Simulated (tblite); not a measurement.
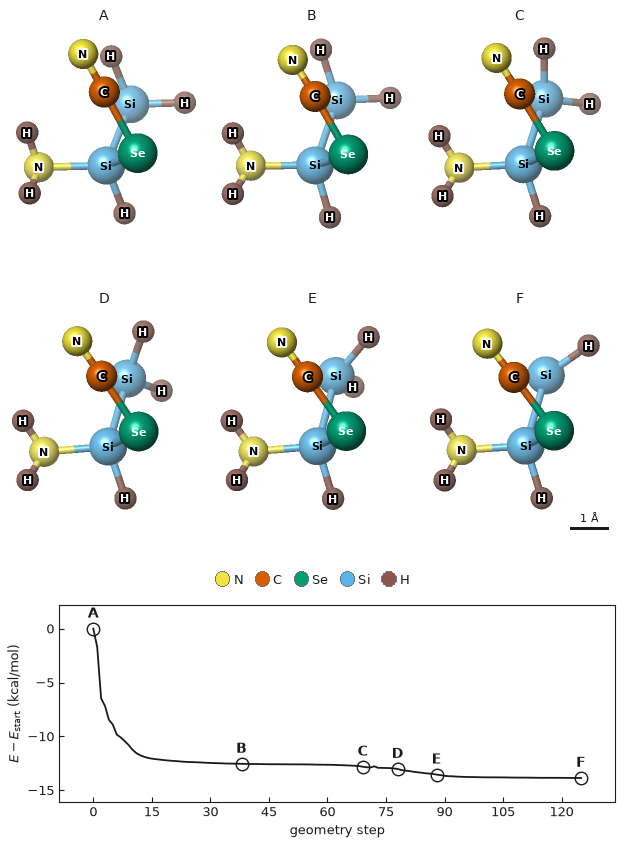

Frames of a relaxation of CH$_{5}$N$_{2}$SeSi$_{2}$ (multiplicity 2), marked on the history of the run. A ball-and-stick model, seen from a free direction.

Level of theory: GFN2-xTB geometry optimisation, gas phase (tblite 0.8.0). 

### Describe the path.

Over 125 geometry steps the energy falls by 13.9 kcal/mol. An H atom moves most after the best rigid fit: 1.78 Å. By element the largest moves are H 1.78 Å, Si 0.43 Å, N 0.37 Å, Se 0.31 Å, C 0.25 Å. Among the contacts that change: Se–Si 2.289 → 2.431 Å, N–Si 1.808 → 1.719 Å, C–Se 1.875 → 1.791 Å, Si–Si 2.228 → 2.286 Å. Bond angles that change, for instance: Si–Si–H 109.2° → 134.3°, Si–N–H 106.4° → 120.2°, Se–Si–H 109.3° → 96.1°. Among other motions, groups turn about Si–Si by about 95°. The run took 0.68 s on 1 thread of Arm Neoverse V2, on a shared host. From step 0 to 38: an H atom moves most (0.41 Å), energy −12.5 kcal/mol. From step 38 to 69: an H atom moves most (0.52 Å), energy −0.27 kcal/mol. From step 69 to 78: an H atom moves most (0.42 Å), energy −0.21 kcal/mol. From step 78 to 88: an H atom moves most (0.47 Å), energy −0.52 kcal/mol. From step 88 to 125: an H atom moves most (0.37 Å), energy −0.31 kcal/mol.
